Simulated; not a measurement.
# 1T-HfS2 3 layers, AB: dipole of the cell against applied field, fitted and tested on a withheld row

System: 1T-HfS2 3 layers, AB, 6 S and 3 Hf in the cell. Cell as run: a = 3.613, b = 3.613, c = 33.150 Å, angles 90.0, 90.0, 120.0°, 9 atoms. From the study “3-layer 1T-HfS2 (AB) in a perpendicular field”.

Method: plane-wave DFT, PBE-D3(BJ), built-in PAW; response to a field along the normal, atoms held. The program's warnings: xc potential rough in thin density. Semilocal functionals give gaps that are too small, and excitons are not included. Spin-orbit coupling is left out, which matters for the bands of elements this heavy.

The table, with one value held back:

| applied field (V/Å) | dipole of the cell (e·Å) |
| --- | --- |
| -0.4 | -0.3633 |
| -0.3 | -0.2717 |
| -0.2 | -0.1810 |
| -0.1 | -0.0904 |
| -0.05 | -0.0452 |
| 0 | ? |
| 0.05 | 0.0453 |
| 0.1 | 0.0906 |
| 0.2 | 0.1811 |
| 0.3 | 0.2719 |
| 0.4 | 0.3637 |

**Question.** Fit the rows given and predict the dipole of the cell at applied field = 0 V/Å.

**Law.** In a weak field the induced dipole is proportional to the field, so the points should lie on a straight line whose intercept is the permanent dipole. In symbols, p = c0 + c1 F, with dipole of the cell in e·Å.

**Fit.** Least squares on 10 rows: the means are 5.5511e-18 for F and 1.0000e-4 for the value; the sums about the means are Sxx = 0.605 and Sxy = 0.548925. So c1 = Sxy/Sxx = 0.907314 and c0 = 1.0000e-4 − c1 × 5.5511e-18 = 1.0000e-4.

| applied field (V/Å) | computed | fit | computed − fit |
| --- | --- | --- | --- |
| -0.4 | -0.3633 | -0.36283 | -0.00047 |
| -0.3 | -0.2717 | -0.27209 | 0.00039 |
| -0.2 | -0.1810 | -0.18136 | 0.00036 |
| -0.1 | -0.0904 | -0.09063 | 0.00023 |
| -0.05 | -0.0452 | -0.04527 | 0.00007 |
| 0.05 | 0.0453 | 0.04547 | -0.00017 |
| 0.1 | 0.0906 | 0.09083 | -0.00023 |
| 0.2 | 0.1811 | 0.18156 | -0.00046 |
| 0.3 | 0.2719 | 0.27229 | -0.00039 |
| 0.4 | 0.3637 | 0.36303 | 0.00067 |

The slope, 0.907 e Å²/V, is the response of the cell; times 14.40 eV Å it is a polarisability volume α of 13.1 Å³. Over the cell's area of 11.3 Å², 4πα/A = 14.5 Å, which in a slab model is d (1 − 1/ε).

**Prediction.** At applied field = 0 V/Å the law predicts 0.00010 e·Å. The computed value is 0.0001 e·Å, within one unit of its last digit of the prediction. The row lies between fitted rows, so this is an interpolation. The miss is of the size of the rounding of the printed values.

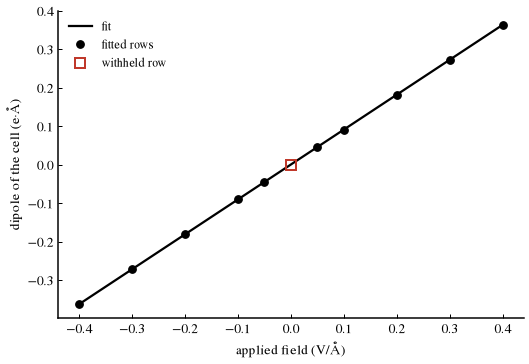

The rows, the fitted law and the withheld row.

Measured cost of this study's runs, whether or not they are used above (PBE-D3(BJ), HfS2, 9 atoms, k-mesh 18×18×1, cutoff 420 eV), all on 4 threads of Arm Neoverse V1, shared host:

| run | runs | wall time |
| --- | --- | --- |
| SCF, bands and DOS | 1 | 60 s |
| SCF and bands | 10 | 64 to 71 s each |

[Hosts, paths, dates, database ids (printed as entryN), source tags and the programs' standing remarks are cut or masked in the printed files.]

[Maps of the electrostatic potential energy from the program leave out the sawtooth potential of an applied field or a dipole correction, so their vacuum need not be flat; planar profiles and work functions include it.]
